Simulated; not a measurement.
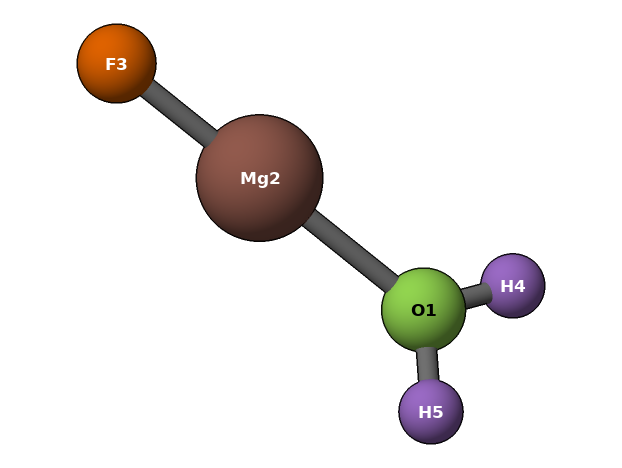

The questions are on Mulliken charges. State: charge +1, singlet. The geometry was computed by an optimisation with PBE0-D4/def2-TZVP. No frequency run is at hand to confirm it as a minimum. Method: RKS PBE0-D4/def2-TZVP.

> Which atom carries the highest charge (most positive or least negative)?

Mg2 (1.30 e).

> And the lowest?

O1 (−0.65 e).

List the Mulliken charges.

```tsv
atom	value (e)
O1	−0.65
Mg2	1.30
F3	−0.51
H4	0.43
H5	0.43
```

Mulliken values depend strongly on the basis set and can even reverse the polarity of a bond.

The PBE0-D4/def2-TZVP run behind this (5 atoms in its input) took 8 s on 2 threads of Arm Neoverse V2. The host was shared with other jobs. The program was a development build.
